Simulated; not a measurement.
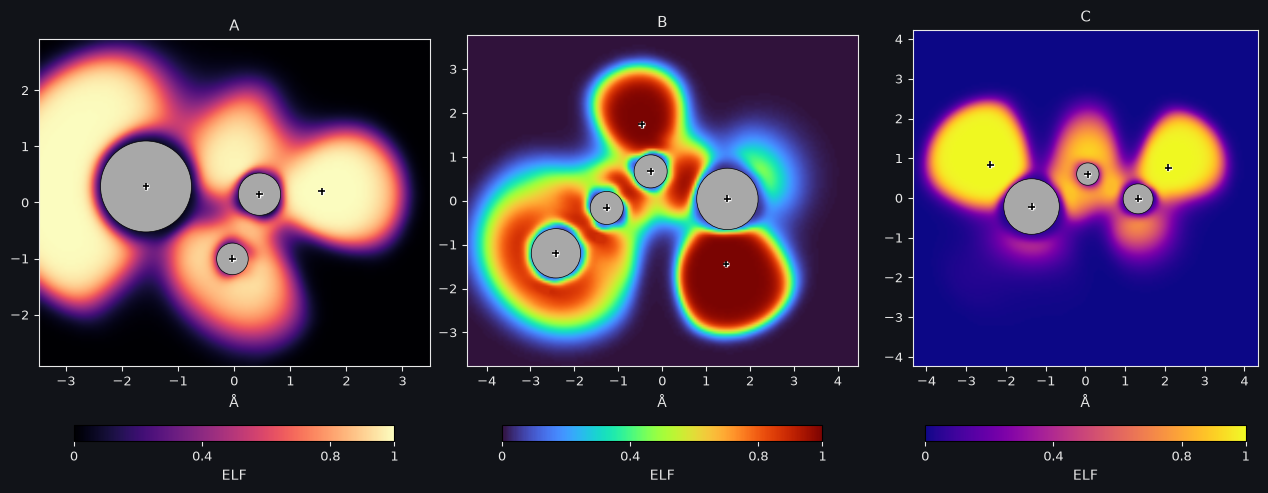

The electron localisation function of 3 systems, each on a plane through atoms (crosses mark nuclei in the plane; grey discs cover the cores).

These are results of an electronic-structure code, RKS PBE0-D4/def2-TZVPP, not measurements.

System 1: CH6OSSi···H2, the plane of atoms O3, Si1 and H6. The reactant side of a reaction path; geometry: PBE0-D4/def2-TZVP.

```yaml
atoms:
  - { symbol: Si, position_ang: [0.2809, -1.1027, -1.2226] }
  - { symbol: S, position_ang: [0.1779, -1.9909, 0.7174] }
  - { symbol: O, position_ang: [-0.3849, 0.3878, -1.3021] }
  - { symbol: C, position_ang: [0.0577, 1.4878, -0.5362] }
  - { symbol: H, position_ang: [1.7410, -1.0618, -1.4948] }
  - { symbol: H, position_ang: [-0.4621, -1.9063, -2.2153] }
  - { symbol: H, position_ang: [-0.2793, 0.2045, 2.9431] }
  - { symbol: H, position_ang: [-0.4770, 0.7425, 3.4230] }
  - { symbol: H, position_ang: [-1.1590, -2.1294, 0.7012] }
  - { symbol: H, position_ang: [1.1203, 1.6926, -0.7091] }
  - { symbol: H, position_ang: [-0.5195, 2.3628, -0.8378] }
  - { symbol: H, position_ang: [-0.0961, 1.3130, 0.5331] }
```

System 2: C2H4SSi (SMILES [SiH3]C=C=S), the plane of atoms C2, Si1 and H7. Geometry: PBE0-D4/def2-TZVP.

```xyz
8

Si   -0.3233    0.9845   -0.4232
C    -0.3389   -0.7390    0.2710
C     0.7748   -1.3282    0.5978
S     2.1286   -1.9873    0.9721
H    -0.9449    0.9966   -1.7735
H    -1.1017    1.8970    0.4551
H     1.0835    1.4450   -0.5098
H    -1.2780   -1.2687    0.4104
```

System 3: CH3AlO, the plane of atoms O2, C1 and H5. Geometry: PBE0-D4/def2-TZVP; at this geometry the atoms fall into two loosely joined parts.

```yaml
atoms:
  - { symbol: C, position_ang: [0.2955, -0.1519, -0.5477] }
  - { symbol: O, position_ang: [1.0643, -0.7997, 0.1946] }
  - { symbol: Al, position_ang: [1.6431, 1.1230, 0.2694] }
  - { symbol: H, position_ang: [-1.3804, 1.1924, 2.0501] }
  - { symbol: H, position_ang: [-0.4893, -0.7466, -1.0553] }
  - { symbol: H, position_ang: [-0.7991, 1.5130, 2.3933] }
```

Question: Which map belongs to which system?

Answer: Panel A is system 3, CH3AlO: the plane holds C, O, Al and H. C–O (1.25 Å): the ELF peaks at about 0.85 between the atoms, as expected for a polar covalent bond. Panel B is system 2, C2H4SSi: the plane holds Si, C, S and H. C–C (1.30 Å): the ELF peaks at about 0.90 between the atoms (a short, multiple covalent bond). Panel C is system 1, CH6OSSi···H2: the plane holds Si, O, C and H. C–O (1.41 Å): the ELF peaks at about 0.85 between the atoms; a shared but strongly polarised pair.

Timing: 3 timed runs behind this (PBE0-D4/def2-TZVPP; inputs of 6 to 12 atoms) took 1.1 to 3.5 s of wall time each, on 2 to 4 threads of various Arm Neoverse and Intel Xeon processors. Launch command of the longest: `dft run in.yaml --threads 4 --pin off --events-out ev --progress --plain --max-ram 9574MiB`. The hosts were shared with other jobs. The program was a development build.
